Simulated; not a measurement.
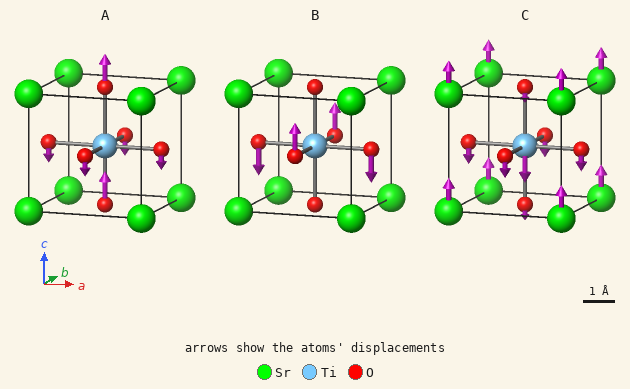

Three optical modes of a crystal of SrTiO$_{3}$ (a generated structure) at a fixed volume at the zone centre, in no order (one member of each degenerate set). The purple arrows give the relative displacements of the atoms. A ball-and-stick model of the cell of the calculation, seen slightly off an axis. Only the shorter bonds are drawn.

Level of theory: DFT PBE, scalar-relativistic, plane waves, PAW. (plane-wave cutoff 420 eV; k-point mesh 8 × 8 × 8; occupations fixed; no spin polarisation)

Frequencies are those without the non-analytic (LO–TO) term.

Order them from the lowest to the highest frequency (imaginary ones first).

Answer. C (144 cm⁻¹), B (233 cm⁻¹), A (509 cm⁻¹). C, T₁u: All motion is along c; the kinetic energy is shared as Sr 49 %, Ti 40 %, O 11 %. B, T₂u: The Sr and Ti atoms stay at rest; all motion is along c; atoms of one kind move against one another, with no net shift of their sublattice. A, T₁u: The Sr atoms hardly move; all motion is along c; it stretches the shortest O–Ti bonds (1.97 Å); the kinetic energy is shared as O 99 %, Ti 1 %. Not drawn: 1 imaginary level (140i cm⁻¹), so the structure is unstable.

The PBE phonon run behind this took 76 s of wall time on 2 threads of virtual AMD Turin (Zen 5), with a peak memory of 1.3 GiB. Command: `dft run input.yaml --threads 2 --pin off --max-ram 6144MiB --backend cpu --events-out ev --progress --plain --runs-dir out`. The host was shared with other jobs. The program was a development build.
